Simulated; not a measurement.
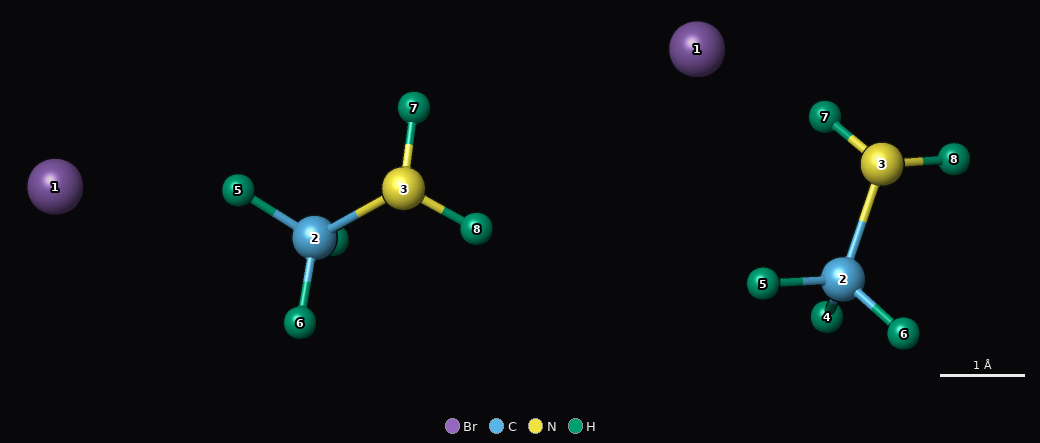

Two geometries of CH$_{5}$BrN (charge −1) (coarse preliminary run), drawn at one scale. One is the start of a relaxation, the other its converged end. A ball-and-stick model, seen at a tilt.

Method: RKS PBE-D4/def2-SVPD. (force threshold 0.03 eV/Å; at most 250 steps)

Which geometry has the lower energy?

The right one is the relaxed one. The atom that moves furthest after the best rigid fit is Br1 (2.20 Å). By element the largest moves are Br 2.20 Å, H 1.50 Å, N 0.75 Å, C 0.62 Å. Near-neighbour distances that change, for instance: N3–H7 1.016 → 1.042 Å, C2–H4 1.095 → 1.118 Å, C2–H5 1.086 → 1.109 Å, N3–H8 1.018 → 1.026 Å. Bond angles that change, for instance: H7–N3–H8 107.0° → 103.9°. Over 21 accepted moves (23 points after the start) the energy falls by 0.290 eV. The largest force component goes from 0.6 to 0.021 eV/Å. The line search rejected the trial steps at points 16, 20 of the run.

Limits of the set-up: the start holds two separate molecules, 3.0 Å apart at their closest, whose relative position is a soft coordinate.

Time and hardware: the run behind this (8 atoms in its input) took 14 s (wall time) on 4 threads of Intel Xeon 6975P-C. Command: `dft run in.yaml --threads 4 --pin off --events-out ev --progress --plain --max-ram 9574MiB`. The host was shared, so the time is rough. The program was a development build.
